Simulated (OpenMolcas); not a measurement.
# TiO2 (titanium dioxide): a chain of runs

We compute the energy (HF/ANO-L-MB), then a single-point energy (CASSCF(2,5)/ANO-L-VDZ), then a single-point energy (CASPT2(2,5)/ANO-L-VDZ) of TiO2 (titanium dioxide). 

The results are computed with OpenMolcas 26.06.

## (1) The molecule

TiO2: 3 atoms, total charge 0, spin state singlet. As SMILES, `[O]=[Ti]=[O]`. The coordinates come from a PBE0-D4/def2-TZVP relaxation.

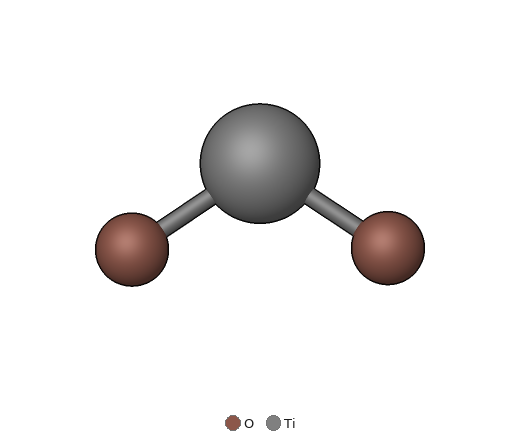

The structure, seen from a chosen angle (oxygen brown, titanium grey).

## (2) The energy at HF/ANO-L-MB (run 1)

Input file step1.input:

```
* O2Ti Hartree-Fock
>>> EXPORT MOLCAS_PRINT=2

&GATEWAY
 Coord
 3
 angstrom
 O        0.921000       0.928800       0.444600
 Ti       0.135000      -0.492000       0.331600
 O       -1.056100      -0.436800      -0.776200
 Basis=ANO-L-MB
 Group=NoSym

&SEWARD

&SCF
 PrOrbitals=0
```

Launch:

```sh
export MOLCAS_MEM=1860
pymolcas step1.input > step1.log
```

Output:

```text
--- Start Module: gateway ---
[...]
--- Stop Module: gateway /rc=_RC_ALL_IS_WELL_ ---
--- Start Module: seward ---
[...]
      Basis functions           28
--- Stop Module: seward /rc=_RC_ALL_IS_WELL_ ---
[...]
--- Start Module: scf ---
[...]
       Convergence after  17 Iterations
[...]
::    Total SCF energy                               -998.0342107558
[...]
      Total spin, S                                     0.0000000000
[...]
      Total electronic charge=   38.000000
      Total            charge=   -0.000000
[...]
      Dipole Moment (debye):
      Origin of the operator (angstrom)=    0.0539   -0.1967    0.1325
                   X=  1.6695E+00               Y= -6.0835E+00               Z=  4.1001E+00           Total=  7.5238E+00
      Quadrupole Moment (debye*angstrom):
[...]
--- Stop Module: scf /rc=_RC_ALL_IS_WELL_ ---
[...]
```

Run time: 3.3 s. Hardware: 1 thread of Arm Neoverse V1, shared host; peak memory 0.37 GiB.

## (3) A single-point energy at CASSCF(2,5)/ANO-L-VDZ (RICD fitting) (run 2)

Input file step2.input:

```
* O2Ti CASSCF
>>> EXPORT MOLCAS_PRINT=2
&GATEWAY
COORD
3
angstrom
O        0.921000       0.928800       0.444600
Ti       0.135000      -0.492000       0.331600
O       -1.056100      -0.436800      -0.776200
BASIS = ANO-L-MB
GROUP = NoSym
&SEWARD
&RASSCF
FILEORB = $CurrDir/step1.ScfOrb
ALTER = 3
1 16 19
1 20 24
1 23 26
SPIN = 1
NACTEL = 2 0 0
INACTIVE = 18
RAS2 = 5
ORBLISTING = Nothing
>>> COPY $Project.RunFile RUNFIL1
>>> COPY $Project.RasOrb INPORB
&GATEWAY
COORD
3
angstrom
O        0.921000       0.928800       0.444600
Ti       0.135000      -0.492000       0.331600
O       -1.056100      -0.436800      -0.776200
BASIS = ANO-L-VDZ
GROUP = NoSym
RICD
&SEWARD
>>> COPY $Project.RunFile RUNFIL2
&EXPBAS
&RASSCF
FILEORB = $Project.ExpOrb
SPIN = 1
NACTEL = 2 0 0
INACTIVE = 18
RAS2 = 5
ORBLISTING = Nothing
ORBAPPEAR = Compact
```

Launch:

```sh
export MOLCAS_MEM=1860
pymolcas step2.input > step2.log
```

Output:

```text
--- Start Module: gateway ---
[...]
      Basis functions           28
[...]
      Number of active orbitals                  5
[...]
      Spin quantum number                      0.0
[...]
      Active orbitals                            5
[...]
      Number of CSFs                            15
[...]
      Number of root(s) required                 1
[...]
      Convergence after 46 iterations
[...]
      printout of CI-coefficients larger than  0.05 for root  1
      energy=    -998.080782
      conf/sym  11111     Coeff  Weight
             1  20000  -0.95797 0.91771
             3  02000   0.28607 0.08184
      Natural orbitals and occupation numbers for root  1
      sym 1:   1.835420   0.163674   0.000026   0.000816   0.000064
      ************************************************************************************************************************
      *                                                    Final results                                                     *
[...]
::    RASSCF root number  1 Total energy:   -998.08078175
[...]
      Basis functions           45
[...]
      Convergence after 30 iterations
[...]
      Natural orbitals and occupation numbers for root  1
      sym 1:   1.850356   0.147787   0.001130   0.000658   0.000069
      ************************************************************************************************************************
      *                                                    Final results                                                     *
[...]
::    RASSCF root number  1 Total energy:   -998.13977315
[...]
      Dipole Moment (debye):
      Origin of the operator (angstrom)=    0.0539   -0.1967    0.1325
                   X=  8.7352E-01               Y= -7.5111E+00               Z=  3.9808E+00           Total=  8.5456E+00
      Quadrupole Moment (debye*angstrom):
[...]
```

It took 9.3 s on 1 thread of Arm Neoverse V1, shared host; peak memory 0.37 GiB.

## (4) The energy at CASPT2(2,5)/ANO-L-VDZ (RICD fitting, ipea shift 0.25 Eh, pt2 variant SS) (run 3)

Input file step3.inp:

```
* O2Ti CASPT2
>>> EXPORT MOLCAS_PRINT=2

&gateway
  coord
  3
  angstrom
  O        0.921000       0.928800       0.444600
  Ti       0.135000      -0.492000       0.331600
  O       -1.056100      -0.436800      -0.776200
  basis=ANO-L-VDZ
  group=NoSym
  ricd

&seward

&rasscf
  fileorb=$CurrDir/step2.RasOrb
  spin=1
  nactel=2 0 0
  inactive=18
  ras2=5
  orblisting=Nothing
  orbappear=Compact

&caspt2
  imaginary=0.2
```

Launch:

```sh
export MOLCAS_MEM=1860
pymolcas step3.inp > step3.log
```

Output:

```text
--- Start Module: gateway ---
[...]
--- Stop Module: gateway /rc=_RC_ALL_IS_WELL_ ---
[...]
      Basis functions           45
[...]
--- Start Module: rasscf ---
[...]
      Number of active orbitals                  5
[...]
      Spin quantum number                      0.0
[...]
      Active orbitals                            5
[...]
      Number of CSFs                            15
[...]
      Number of root(s) required                 1
[...]
      Convergence after  4 iterations
[...]
      printout of CI-coefficients larger than  0.05 for root  1
      energy=    -998.139773
      conf/sym  11111     Coeff  Weight
             1  20000  -0.96187 0.92520
             3  02000   0.27180 0.07387
      Natural orbitals and occupation numbers for root  1
      sym 1:   1.850394   0.147748   0.001131   0.000658   0.000069
      ************************************************************************************************************************
      *                                                    Final results                                                     *
[...]
::    RASSCF root number  1 Total energy:   -998.13977317
[...]
      Total electronic charge=   38.000000
      Total            charge=   -0.000000
[...]
      Dipole Moment (debye):
      Origin of the operator (angstrom)=    0.0539   -0.1967    0.1325
                   X=  8.7379E-01               Y= -7.5108E+00               Z=  3.9809E+00           Total=  8.5453E+00
      Quadrupole Moment (debye*angstrom):
[...]
--- Stop Module: rasscf /rc=_RC_ALL_IS_WELL_ ---
--- Start Module: caspt2 ---
[...]
      E2 (Variational):          -0.5011041740
      Total energy:            -998.6408773421
[...]
      Reference weight:           0.81829
[...]
::    CASPT2 Root  1     Total energy:   -998.64087734
[...]
--- Stop Module: caspt2 /rc=_RC_ALL_IS_WELL_ ---
[...]
```

It took 4.5 s on 1 thread of Arm Neoverse V1, shared host; peak memory 0.16 GiB.

## (5) Results

| quantity | value |
| --- | --- |
| run 1, HF/ANO-L-MB: total energy | -998.03421 Eh |
| run 1, HF/ANO-L-MB: dipole moment | 7.52 D |
| run 1, HF/ANO-L-MB: HOMO energy | -10.89 eV |
| run 1, HF/ANO-L-MB: LUMO energy | -0.68 eV |
| run 1, HF/ANO-L-MB: HOMO–LUMO gap | 10.21 eV |
| run 2, CASSCF(2,5)/ANO-L-VDZ | no result (a known fault or a wrong state: its values are left out) |
| run 3, CASPT2(2,5)/ANO-L-VDZ | no result (a known fault or a wrong state: its values are left out) |

**Reading.** 2 of the 3 runs ended normally but are set aside, since settings or state are in doubt.
